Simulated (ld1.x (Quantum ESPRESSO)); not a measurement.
# A TM potential for manganese, from input to tests

Do these settings give a usable potential? It is generated, then checked for transferability, scattering, ghosts and hardness.

Method: ld1.x (Quantum ESPRESSO) 7.5, PBEsol, scalar-relativistic.

**1. Settings**

Typed settings, in words:

```json
{"element": "manganese (Mn, Z = 25)", "type": "norm-conserving Troullier–Martins (Kleinman–Bylander form)", "frozen core": "[Ar]", "valence charge": "7", "reference configuration": "3d5 4s2 4p0", "partial waves": "4s (bound): rc 2.35 bohr; 4p (bound, empty): rc 3.50 bohr; 3d (bound): rc 1.15 bohr", "local potential": "all-electron potential smoothed inside 2.60 bohr (lloc = -2)", "core correction": "not asked for"}
```

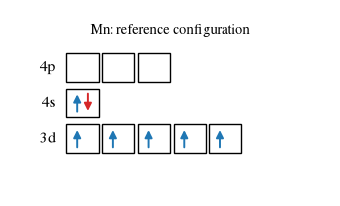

The outer shells as boxes. The arrows follow Hund's rule for the drawing; the calculation itself is spin-unpolarised.

An earlier all-electron run gives the scale for the radii.

All-electron outer shells of the reference configuration (PBEsol, scalar-relativistic, ld1.x):

```tsv
shell	level (eV)	outermost node (bohr)	outermost maximum (bohr)
3s	-85.64	0.34	0.74
3p	-54.48	0.31	0.75
3d	-6.79	–	0.76
4s	-5.12	1.05	2.51
4p	-1.35	1.16	3.38
```

**2. Generation**

File Mn.in:

```
 &input
   title='Mn', zed=25., rel=1, dft='PBESOL', iswitch=3,
   config='[Ar] 3d5 4s2 4p0',
   nld=3, rlderiv=3.80, eminld=-2.0, emaxld=5.0, deld=0.02
 /
 &inputp
   pseudotype=2, tm=.true., lloc=-2, rcloc=2.60,
   nlcc=.false.,
   file_pseudopw='Mn.UPF', file_wfcaegen='ae.wfc', file_wfcncgen='nc.wfc', file_beta='beta', file_chi='chi'
 /
3
4S  1  0   2.00   0.00  2.35  2.35  0.0
4P  2  1   0.00   0.00  3.50  3.50  0.0
3D  3  2   5.00   0.00  1.15  1.15  0.0
 &test
   configts(1)='3d5 4s2 4p0'
 /
```

Started as:

```
$ ld1.x < Mn.in > Mn.out
```

Output in Mn.out (without the banner and most projector matrices):

```text
     Program LD1 v.7.5
     --------------------------- All-electron run ----------------------------

     Mn
     scalar relativistic calculation

     atomic number is 25.00
     dft =PBESOL   lsd =0 sic =0 latt =0  beta=0.20 tr2=1.0E-14
     Exchange-correlation= PBESOL
                           (   1   4  10   8   0   0   0)
     mesh =1187 r(mesh) = 100.09544 a.u. xmin = -7.00 dx = 0.01250
     1 Ry =  13.60569312 eV, c = 137.03599908

     n l     nl                  e(Ry)          e(Ha)          e(eV)
     1 0     1S 1( 2.00)      -472.0547      -236.0274     -6422.6318
     2 0     2S 1( 2.00)       -54.6174       -27.3087      -743.1073
     2 1     2P 1( 6.00)       -46.2864       -23.1432      -629.7589
     3 0     3S 1( 2.00)        -6.2947        -3.1474       -85.6441
     3 1     3P 1( 6.00)        -4.0044        -2.0022       -54.4824
     3 2     3D 1( 5.00)        -0.4993        -0.2497        -6.7940
     4 0     4S 1( 2.00)        -0.3766        -0.1883        -5.1246
     4 1     4P 1( 0.00)        -0.0990        -0.0495        -1.3473

     final scf error:  8.7E-15 reached in  28 iterations

     Etot =   -2314.330920 Ry,   -1157.165460 Ha,  -31488.076280 eV

     Ekin =    2339.588539 Ry,    1169.794269 Ha,   31831.723693 eV
     Encl =   -5527.166570 Ry,   -2763.583285 Ha,  -75200.932189 eV
     Eh   =     974.781424 Ry,     487.390712 Ha,   13262.576924 eV
     Exc  =    -101.534313 Ry,     -50.767157 Ha,   -1381.444708 eV

     normalization and overlap integrals

     s(1S/1S) =  1.000000  <r> =   0.0609  <r2> =    0.0050  r(max) =   0.0400
     s(2S/2S) =  1.000000  <r> =   0.2797  <r2> =    0.0924  r(max) =   0.2331
     s(2P/2P) =  1.000000  <r> =   0.2473  <r2> =    0.0752  r(max) =   0.1885
     s(3S/3S) =  1.000000  <r> =   0.8522  <r2> =    0.8387  r(max) =   0.7361
     s(3P/3P) =  1.000000  <r> =   0.9048  <r2> =    0.9664  r(max) =   0.7547
     s(3D/3D) =  1.000000  <r> =   1.2237  <r2> =    2.0297  r(max) =   0.7642
     s(4S/4S) =  1.000000  <r> =   3.0808  <r2> =   11.0264  r(max) =   2.5058
     s(4P/4P) =  1.000000  <r> =   4.4782  <r2> =   24.1204  r(max) =   3.3825

     ------------------------ End of All-electron run ------------------------

     --------------------- Generating NC pseudopotential ---------------------

      Generating local potential from pseudized AE potential:
      Matching radius rcloc =   2.6000
      Enforcing V''(0)=0 (lloc=-2)

      Local pseudo, rcloc= 2.602 Estimated cut-off energy=     4.61 Ry

      Wfc   4S  rcut= 2.354  Using Troullier-Martins method

      Wfc   4P  rcut= 3.512  Using Troullier-Martins method

      Wfc   3D  rcut= 1.140  Using Troullier-Martins method

     ------------------- End of pseudopotential generation -------------------

     [... the all-electron block is printed once more ...]


     Computing logarithmic derivative in   3.80910
     Message from routine run_pseudo:
     Warning: convergence not achieved
     Computing logarithmic derivative in   3.80910
     Computing the partial wave expansion
     R is outside the sphere for l=    0 j= 0.00
     R is outside the sphere for l=    1 j= 0.00
     R is outside the sphere for l=    2 j= 0.00

     ---------------------- Testing the pseudopotential ----------------------

     Mn
     scalar relativistic calculation

     atomic number is 25.00   valence charge is  7.00
     dft =PBESOL   lsd =0 sic =0 latt =0  beta=0.20 tr2=1.0E-14
     mesh =1187 r(mesh) = 100.09544 xmin = -7.00 dx = 0.01250

     n l     nl             e AE (Ry)        e PS (Ry)    De AE-PS (Ry)
     3 2     3D   1( 5.00)       -0.49935       -0.49934       -0.00000
     1 0     4S   1( 2.00)       -0.37665       -0.37665        0.00000
     2 1     4P   1( 0.00)       -0.09902       -0.09902        0.00000

     eps = 4.2E-13  iter =201

     Etot =   -2314.330920 Ry,   -1157.165460 Ha,  -31488.076280 eV
     Etotps =   -29.052161 Ry,     -14.526081 Ha,    -395.274789 eV

     Ekin =      56.080260 Ry,      28.040130 Ha,     763.010810 eV
     Encl =     -57.593144 Ry,     -28.796572 Ha,    -783.594647 eV
     Ehrt =      27.638104 Ry,      13.819052 Ha,     376.035564 eV
     Ecxc =      -6.058057 Ry,      -3.029029 Ha,     -82.424071 eV
     Epseu=     -49.119324 Ry,     -24.559662 Ha,    -668.302445 eV

     ---------------------- End of pseudopotential test ----------------------
```

It took 3 s on 1 thread of Neoverse-V1, shared host. (Generation and the later configuration tests together.)

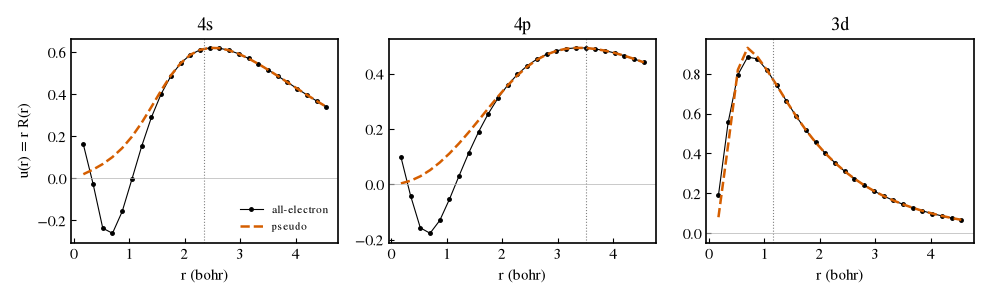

Bound waves of the atom and their pseudo partners (4s, 4p, 3d), with the matching radii dotted. The curves join 26 sampled radii, too few to resolve the innermost nodes.

**3. Testing the new file in other configurations**

File Mn.test.in:

```
 &input
   title='Mn', zed=25., rel=1, dft='PBESOL', iswitch=2,
   config='[Ar] 3d5 4s2 4p0'
 /
 &test
   file_pseudo='Mn.UPF', nconf=8,
   configts(1)='3d5 4s2 4p0',
   configts(2)='3d5 4s1 4p0',
   configts(3)='3d5 4s0 4p0',
   configts(4)='3d4 4s0 4p0',
   configts(5)='3d4 4s2 4p0',
   configts(6)='3d5 4s0 4p2',
   configts(7)='3d5 4s1 4p1',
   configts(8)='3d5.5 4s1.5 4p0'
 /
```

Started as:

```
$ ld1.x < Mn.test.in > Mn.test.out
```

Mn.test.out, the pseudopotential blocks, each with the warnings that came before it:

```text
     Warning: convergence not achieved
     ---------------------- Testing the pseudopotential ----------------------

     Mn
     scalar relativistic calculation

     atomic number is 25.00   valence charge is  7.00
     dft =PBESOL   lsd =0 sic =0 latt =0  beta=0.20 tr2=1.0E-14
     mesh =1187 r(mesh) = 100.09544 xmin = -7.00 dx = 0.01250

     n l     nl             e AE (Ry)        e PS (Ry)    De AE-PS (Ry)
     3 2     3D   1( 5.00)       -0.49935       -0.49934       -0.00000
     1 0     4S   1( 2.00)       -0.37665       -0.37665        0.00000
     2 1     4P   1( 0.00)       -0.09902       -0.09902        0.00000

     eps = 3.1E-12  iter =201

     Etot =   -2314.330920 Ry,   -1157.165460 Ha,  -31488.076280 eV
     Etotps =   -29.052161 Ry,     -14.526081 Ha,    -395.274789 eV

     Ekin =      56.080260 Ry,      28.040130 Ha,     763.010810 eV
     Encl =     -57.593144 Ry,     -28.796572 Ha,    -783.594647 eV
     Ehrt =      27.638104 Ry,      13.819052 Ha,     376.035564 eV
     Ecxc =      -6.058057 Ry,      -3.029029 Ha,     -82.424071 eV
     Epseu=     -49.119324 Ry,     -24.559662 Ha,    -668.302445 eV

     ---------------------- End of pseudopotential test ----------------------

     Warning: convergence not achieved
     ---------------------- Testing the pseudopotential ----------------------

     Mn
     [...]
     n l     nl             e AE (Ry)        e PS (Ry)    De AE-PS (Ry)
     3 2     3D   1( 5.00)       -1.09763       -1.09286       -0.00477
     1 0     4S   1( 1.00)       -0.87298       -0.87353        0.00056
     2 1     4P   1( 0.00)       -0.52585       -0.52705        0.00120

     eps = 4.6E-12  iter =201

     Etot =   -2313.711153 Ry,   -1156.855577 Ha,  -31479.643927 eV
     Etotps =   -28.431996 Ry,     -14.215998 Ha,    -386.837012 eV
     dEtot_ae =       0.619766 Ry
     dEtot_ps =       0.620165 Ry,   Delta E=      -0.000399 Ry

     [...]
     ---------------------- End of pseudopotential test ----------------------

     ---------------------- Testing the pseudopotential ----------------------

     Mn
     [...]
     n l     nl             e AE (Ry)        e PS (Ry)    De AE-PS (Ry)
     3 2     3D   1( 5.00)       -1.78459       -1.77056       -0.01403  !
     1 0     4S   1( 0.00)       -1.41309       -1.40624       -0.00685  !
     2 1     4P   1( 0.00)       -1.00490       -1.00292       -0.00198

     eps = 7.6E-16  iter =  7

     Etot =   -2312.571083 Ry,   -1156.285542 Ha,  -31464.132484 eV
     Etotps =   -27.293391 Ry,     -13.646696 Ha,    -371.345508 eV
     dEtot_ae =       1.759837 Ry
     dEtot_ps =       1.758770 Ry,   Delta E=       0.001067 Ry

     [...]
     ---------------------- End of pseudopotential test ----------------------

     ---------------------- Testing the pseudopotential ----------------------

     Mn
     [...]
     n l     nl             e AE (Ry)        e PS (Ry)    De AE-PS (Ry)
     3 2     3D   1( 4.00)       -3.02539       -3.06757        0.04218  !
     1 0     4S   1( 0.00)       -2.19616       -2.18073       -0.01543  !
     2 1     4P   1( 0.00)       -1.70098       -1.69755       -0.00343

     eps = 3.2E-15  iter =  7

     Etot =   -2310.183860 Ry,   -1155.091930 Ha,  -31431.652658 eV
     Etotps =   -24.894627 Ry,     -12.447314 Ha,    -338.708662 eV
     dEtot_ae =       4.147060 Ry
     dEtot_ps =       4.157534 Ry,   Delta E=      -0.010474 Ry

     [...]
     ---------------------- End of pseudopotential test ----------------------

     Warning: convergence not achieved
     ---------------------- Testing the pseudopotential ----------------------

     Mn
     [...]
     n l     nl             e AE (Ry)        e PS (Ry)    De AE-PS (Ry)
     3 2     3D   1( 4.00)       -1.48828       -1.53305        0.04477  !
     1 0     4S   1( 2.00)       -0.99860       -0.99520       -0.00340
     2 1     4P   1( 0.00)       -0.61280       -0.60980       -0.00300

     eps = 8.8E-13  iter =201

     Etot =   -2313.359785 Ry,   -1156.679892 Ha,  -31474.863311 eV
     Etotps =   -28.060441 Ry,     -14.030221 Ha,    -381.781750 eV
     dEtot_ae =       0.971135 Ry
     dEtot_ps =       0.991720 Ry,   Delta E=      -0.020585 Ry

     [...]
     ---------------------- End of pseudopotential test ----------------------

     ---------------------- Testing the pseudopotential ----------------------

     Mn
     [...]
     n l     nl             e AE (Ry)        e PS (Ry)    De AE-PS (Ry)
     3 2     3D   1( 5.00)       -0.71372       -0.70971       -0.00401
     1 0     4S   1( 0.00)       -0.50676       -0.50534       -0.00142
     2 1     4P   1( 2.00)       -0.20071       -0.20056       -0.00015

     eps = 1.6E-15  iter = 15

     Etot =   -2313.745804 Ry,   -1156.872902 Ha,  -31480.115368 eV
     Etotps =   -28.467924 Ry,     -14.233962 Ha,    -387.325839 eV
     dEtot_ae =       0.585116 Ry
     dEtot_ps =       0.584237 Ry,   Delta E=       0.000879 Ry

     [...]
     ---------------------- End of pseudopotential test ----------------------

     Warning: convergence not achieved
     ---------------------- Testing the pseudopotential ----------------------

     Mn
     [...]
     n l     nl             e AE (Ry)        e PS (Ry)    De AE-PS (Ry)
     3 2     3D   1( 5.00)       -0.61356       -0.61175       -0.00181
     1 0     4S   1( 1.00)       -0.44865       -0.44836       -0.00029
     2 1     4P   1( 1.00)       -0.15564       -0.15572        0.00008

     eps = 2.1E-11  iter =201

     Etot =   -2314.045442 Ry,   -1157.022721 Ha,  -31484.192156 eV
     Etotps =   -28.766808 Ry,     -14.383404 Ha,    -391.392362 eV
     dEtot_ae =       0.285478 Ry
     dEtot_ps =       0.285353 Ry,   Delta E=       0.000125 Ry

     [...]
     ---------------------- End of pseudopotential test ----------------------

     Warning: convergence not achieved
     ---------------------- Testing the pseudopotential ----------------------

     Mn
     [...]
     n l     nl             e AE (Ry)        e PS (Ry)    De AE-PS (Ry)
     3 2     3D   1( 5.50)       -0.36120       -0.34854       -0.01266  !
     1 0     4S   1( 1.50)       -0.33792       -0.34087        0.00295
     2 1     4P   1( 0.00)       -0.08065       -0.08229        0.00164

     eps = 5.2E-12  iter =201

     Etot =   -2314.366577 Ry,   -1157.183289 Ha,  -31488.561422 eV
     Etotps =   -29.083541 Ry,     -14.541771 Ha,    -395.701736 eV
     dEtot_ae =      -0.035657 Ry
     dEtot_ps =      -0.031380 Ry,   Delta E=      -0.004277 Ry

     [...]
     ---------------------- End of pseudopotential test ----------------------
```

Energies count from the reference configuration 3d5 4s2 4p0; the error is all-electron less pseudo. A star marks tests that logged a warning.

```tsv
valence configuration	charge	ΔE all-electron (eV)	error AE − PS (meV)
3d5 4s1 4p0 *	+1	8.432	-5.4
3d5 4s0 4p0	+2	23.944	+15
3d4 4s0 4p0	+3	56.424	-143
3d4 4s2 4p0 *	+1	13.213	-280
3d5 4s0 4p2	0	7.961	+12
3d5 4s1 4p1 *	0	3.884	+1.7
3d5.5 4s1.5 4p0 *	0	-0.485	-58
```

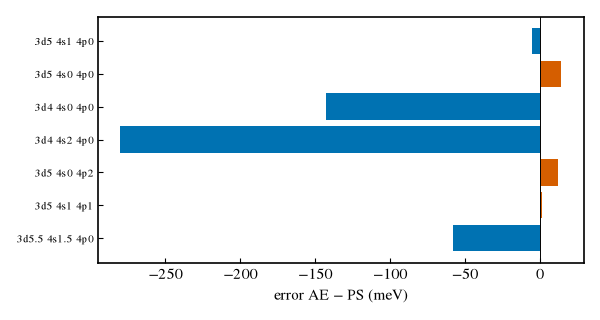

Error of the potential in each test configuration.

**4. Scattering by logarithmic derivatives**

Taken from the files of the generation run. The phase is arctan(r·u′/u) with u = r·R, unwrapped, with energies in Ry. A pole is an energy at which the radial function vanishes at the test radius. The pseudo phase is shifted by a multiple of π to meet the all-electron one at the reference energy. Levels narrower than the energy grid can be missing from the poles. The last column is the largest difference on the grid between −1 and +1 Ry.

| channel | radius (bohr) | reference (Ry) | poles AE | poles PS | window around the reference with phases within 0.05 rad (Ry) | largest difference near zero (rad) |
| --- | --- | --- | --- | --- | --- | --- |
| s | 3.81 | -0.38 | 0.03, 3.35 | 0.03, 2.83 | below 1.0 | 0.022 |
| p | 3.81 | -0.10 | 0.62, 4.02 | 0.60, 3.23 | below 1.3 | 0.011 |
| d | 3.81 | -0.50 | -0.48, 1.69 | -0.48, 1.89 | below 0.3 | 0.216 |

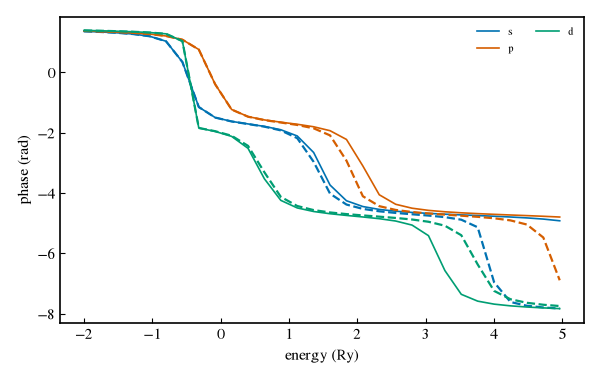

All-electron (solid) and pseudo (dashed) phases against energy.

**5. Cutoff and ghost test in a Bessel basis**

This step uses the generator's waves and projectors in a separate script. Basis: spherical Bessel functions vanishing at 20 bohr, q² up to the cutoff; potential fixed at the reference.

All-electron valence levels (Ry): 4s -0.3766, 4p -0.0990, 3d -0.4994. The lowest levels of each channel (Ry) by cutoff; the last column sums, over occupied levels, occupation times the distance from the level at 400 Ry. A positive value at high cutoff is not a bound level.

| cutoff (Ry) | s #1 | p #1 | d #1 | f #1 | Σ f·Δε (mRy) |
| --- | --- | --- | --- | --- | --- |
| 8 | -0.3745 | -0.0990 | 0.0571 | 0.1105 | 2786.3 |
| 21 | -0.3765 | -0.0990 | 0.0568 | 0.1105 | 2781.1 |
| 45 | -0.3766 | -0.0990 | 0.0551 | 0.1105 | 2772.1 |
| 70 | -0.3766 | -0.0990 | -0.1147 | 0.1105 | 1923.0 |
| 120 | -0.3766 | -0.0990 | -0.4806 | 0.1105 | 94.0 |
| 160 | -0.3766 | -0.0990 | -0.4989 | 0.1105 | 2.1 |
| 180 | -0.3766 | -0.0990 | -0.4992 | 0.1105 | 0.9 |
| 230 | -0.3766 | -0.0990 | -0.4992 | 0.1105 | 0.5 |
| 400 | -0.3766 | -0.0990 | -0.4994 | 0.1105 | 0.0 |

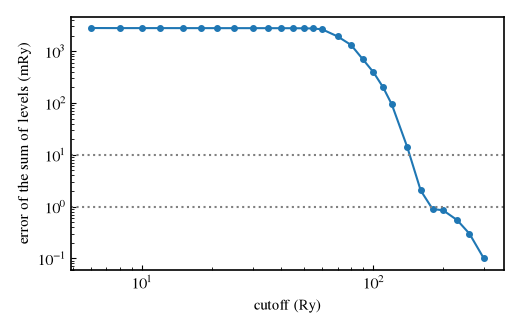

Occupation-weighted error of the valence levels against the cutoff; the dotted lines mark 10 and 1 mRy.

The sum stays within 10 mRy from 160 Ry and within 1 mRy from 180 Ry. The sum leaves out empty levels, which can need more. Ghost test: no level below the all-electron spectrum of its channel (s, p, d, f tested).

**6. What came out**

```
                                                quantity                                                      value
               cutoffs for 10 and 1 mRy, occupied levels                                          160 Ry and 180 Ry
                                            bound ghosts                                                 none found
                            largest test error (AE − PS)  -280 meV, for 3d4 4s2 4p0 (one of 5 tests with a warning)
largest phase difference near zero energy, channels read                                                  0.216 rad
```

The worst unpolarised test, 3d4 4s2 4p0, is off by 280 meV on 13.2 eV; by total energies transferability rates as poor. It counts as very hard, with 160 Ry needed at the looser tolerance. The slowest occupied level is 3d: taken alone it needs 160 Ry to come within 1 mRy, against 18 Ry for 4s. It is free of bound ghosts as far as tested. Of the channels read, d scatters worst near zero energy, by up to 0.22 rad.
